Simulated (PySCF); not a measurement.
# Excited-state calculation, with input and output: C5H7N

The run: excited-state calculation of C5H7N. Method and program: TDDFT PBE0/def2-SVPD, vertical, gas phase, core orbitals frozen in the response (PySCF 2.14.0).

The geometry comes from this level: GFN2-xTB.

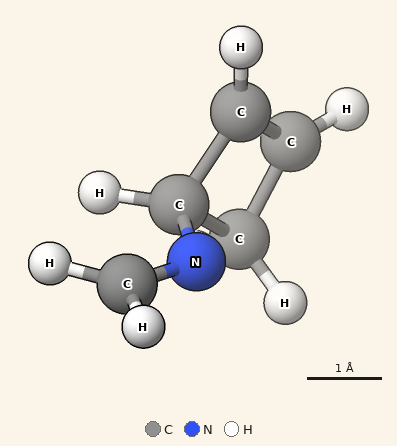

The structure (ball-and-stick view, seen at a tilt). Bond lengths as drawn: C–C 1.33 to 1.56 Å, C–H 1.07 to 1.10 Å and C–N 1.25 to 1.42 Å.

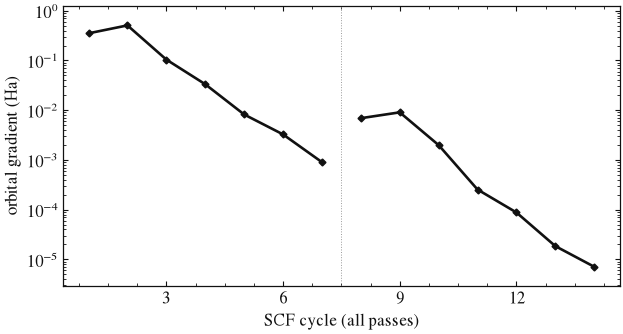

Convergence of the self-consistent field: orbital gradient against the SCF cycle. The dotted line marks the change from a coarse to the final integration grid. The first 7 cycles use a coarse grid, the final grid takes over at cycle 8, and the field converges after 14 cycles in all.

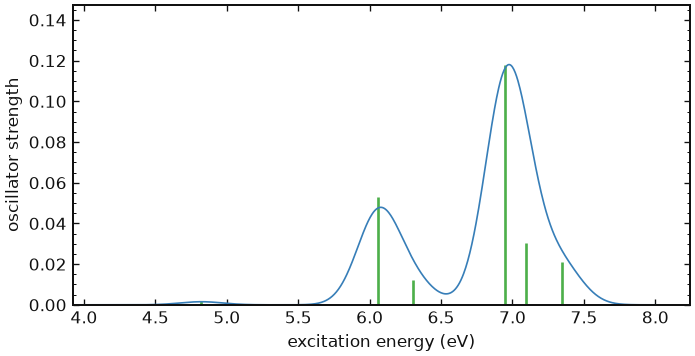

Computed excitations as sticks (degenerate states added up, dark ones marked on the axis), with a Gaussian envelope of 0.35 eV full width at half maximum, scaled to the tallest. Of the 6 states the lowest lies at 4.82 eV (f = 0.002); the strongest line is at 6.95 eV, or 178 nm (f = 0.118).

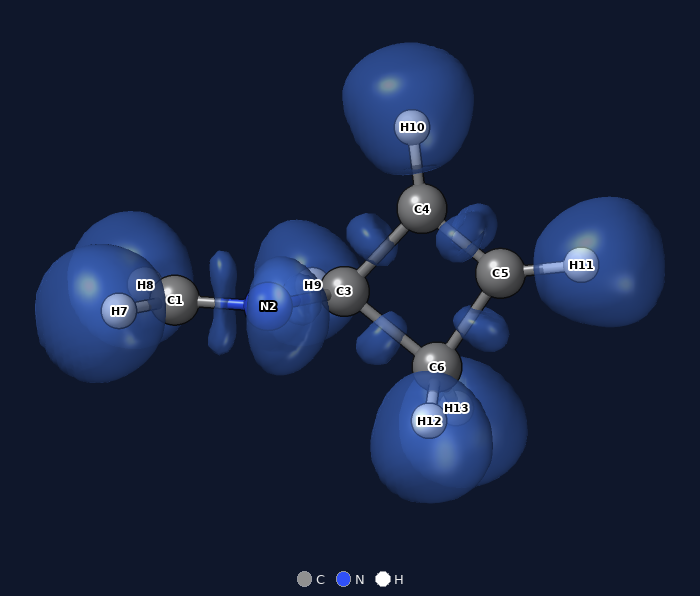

Isosurface of the ELF at 0.85 (blue), seen face on. Core shells and regions of very low density are left out. Profiles from the grid: C–N (1.25 Å): the ELF peaks at about 0.90 between the atoms (a double or triple bond). C–C (1.33 Å): the ELF peaks at about 0.90 between the atoms (a double or triple bond).

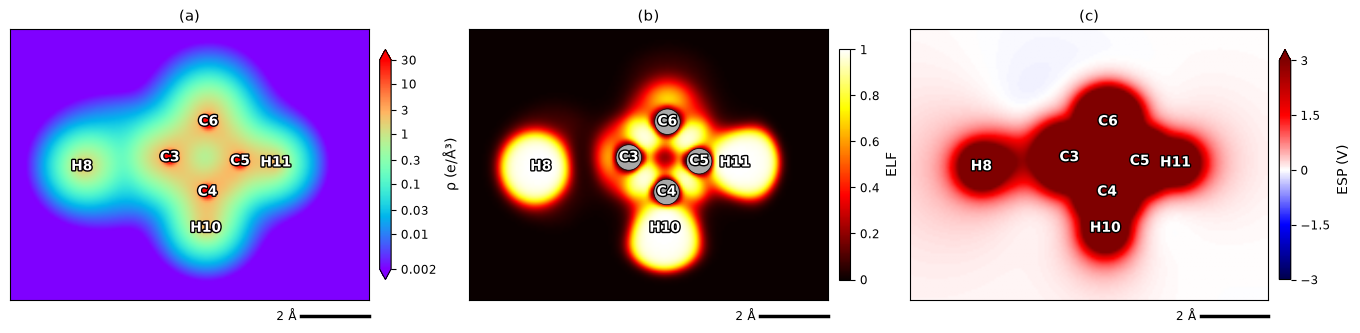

(a) total electron density; (b) ELF; (c) molecular electrostatic potential on the plane of atoms C4, C5 and H11. Grey discs, where drawn, cover atomic cores. C–C (1.33 Å): ρ at the midpoint is about 2.3 e/Å³; the ELF peaks at about 0.90 between the atoms (a multiple bond by its length, whose ELF region spreads away from the axis). C–C (1.50 Å): ρ is about 1.7 e/Å³ halfway; the ELF peaks at about 0.95 between the atoms (a shared electron pair). The potential has no marked negative region in this plane.

The input and output of the run follow.

**The input**
```
{"job": {"kind": "uv", "xc": "PBE0", "basis": "def2-SVPD", "nstates": 6, "ntriplets": 2}, "charge": 0, "multiplicity": 1}
C      2.251352     0.140990     0.578795
N      1.016541     0.332448     0.634809
C      0.160919    -0.158890    -0.389310
C     -0.955247    -1.050360     0.116949
C     -1.919963    -0.208843    -0.233716
C     -0.980835     0.830770    -0.774367
H      2.868206     0.515763     1.382386
H      2.762035    -0.385739    -0.237563
H      0.709132    -0.575255    -1.251786
H     -0.915163    -2.011184     0.594833
H     -2.993065    -0.232003    -0.175651
H     -0.947396     1.759774    -0.209973
H     -1.060904     1.043015    -1.839053
```

The first line tells a small driver script what to run in PySCF; the rest is the geometry in Å.

Command:
```bash
OMP_NUM_THREADS=1 python <driver script> task.json out
```

**Output**
```
coarse grid: 10832 points
cycle   1  E = -248.8663403517  dE =  8.683e-01  |g| = 3.514e-01  |ddm| = 5.882e+00
cycle   2  E = -248.8370485731  dE =  2.929e-02  |g| = 5.073e-01  |ddm| = 1.588e+00
cycle   3  E = -248.8989214855  dE = -6.187e-02  |g| = 1.043e-01  |ddm| = 9.827e-01
cycle   4  E = -248.9011399618  dE = -2.218e-03  |g| = 3.330e-02  |ddm| = 1.911e-01
cycle   5  E = -248.9013826821  dE = -2.427e-04  |g| = 8.218e-03  |ddm| = 7.564e-02
cycle   6  E = -248.9013976780  dE = -1.500e-05  |g| = 3.265e-03  |ddm| = 2.299e-02
cycle   7  E = -248.9014002670  dE = -2.589e-06  |g| = 9.038e-04  |ddm| = 6.650e-03
final grid: 104640 points
cycle   8  E = -248.9369021363  dE = -2.603e-05  |g| = 6.911e-03  |ddm| = 1.198e-01
cycle   9  E = -248.9368938197  dE =  8.317e-06  |g| = 9.065e-03  |ddm| = 3.012e-02
cycle  10  E = -248.9369144205  dE = -2.060e-05  |g| = 1.990e-03  |ddm| = 1.693e-02
cycle  11  E = -248.9369153403  dE = -9.199e-07  |g| = 2.544e-04  |ddm| = 3.010e-03
cycle  12  E = -248.9369153525  dE = -1.218e-08  |g| = 8.794e-05  |ddm| = 8.353e-04
cycle  13  E = -248.9369153544  dE = -1.847e-09  |g| = 1.854e-05  |ddm| = 2.210e-04
cycle  14  E = -248.9369153544  dE = -6.884e-11  |g| = 7.124e-06  |ddm| = 5.593e-05
converged SCF energy = -248.9369153544

Static polarisability (au): isotropic 65.769, principal 52.459 57.993 86.854

Singlet excitations
state   eV       nm        f      main configurations
  1   4.8219    257.1   0.00180   H->L 0.82, H-1->L 0.13
  2   6.0615    204.5   0.05312   H-1->L 0.83, H->L 0.12
  3   6.3032    196.7   0.01230   H->L+1 0.83, H-1->L+1 0.11
  4   6.9507    178.4   0.11806   H-2->L 0.56, H-2->L+1 0.18, H-1->L+1 0.11
  5   7.0929    174.8   0.03043   H->L+2 0.88
  6   7.3441    168.8   0.02110   H-3->L 0.49, H-1->L+1 0.15, H-2->L+1 0.13

Triplet excitations (Tamm-Dancoff, eV): 4.0056 4.3342
```

**Summary**

| quantity | value |
| --- | --- |
| outcome | converged |
| total energy | −248.936915 hartree |
| HOMO | −7.13 eV |
| LUMO | −0.41 eV |
| dipole moment | 1.28 D |
| mean polarisability | 65.77 a.u. |
| lowest singlet excitation | 4.82 eV |
| hardware | 1 CPU thread, shared host |
| wall time | 10 s |
| peak memory | 0.74 GiB |

Hardware: one thread of AMD EPYC 9R45. The machine was shared with other jobs.
